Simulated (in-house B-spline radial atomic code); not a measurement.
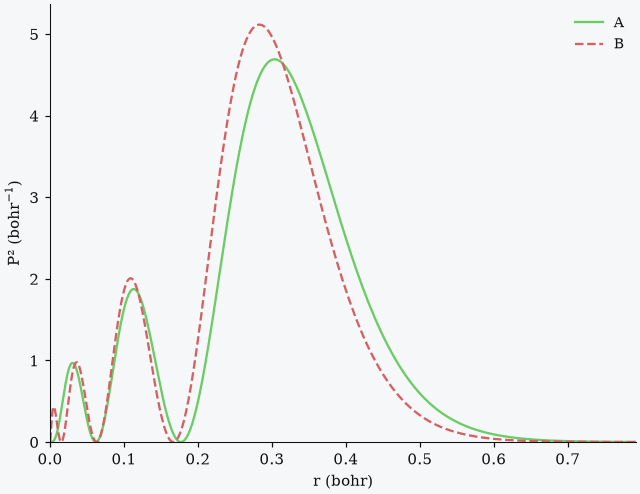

Np⁵⁸⁺ (Z = 93, 35 electrons); electrons: [Ar] 3d10 4s2 4p5 (open shells shared over both j by 2j + 1). Level of theory: Dirac-Coulomb RPBE, spherical fractional occupations, Fermi nucleus, basis-set limit. Computed with an in-house B-spline radial code.

```
Z = 93
electrons = 35.0
configuration = [Ar] 3d10 4s2 4p5
hamiltonian = dirac
method = rpbe,pbe
spin_polarised = False
nucleus = fermi
rms_radius = 5.743554869145866
mass_number = 237
atomic_mass = 237.04817164
speed_of_light = 137.035999084
```

The plot shows the radial probability densities P² (large components) of 4p3/2 and 4s.

Question: Which curve belongs to which orbital?

Answer: A is 4p3/2; B is 4s. 4s: outer maximum at 0.283 bohr, ⟨r⟩ = 0.285 bohr, 3 nodes, eigenvalue −4244 eV; 4p3/2: outer maximum at 0.304 bohr, ⟨r⟩ = 0.305 bohr, 2 nodes, eigenvalue −3764 eV.

Time and hardware: the run behind this took 1.4 s of wall time on one thread (processor not recorded).
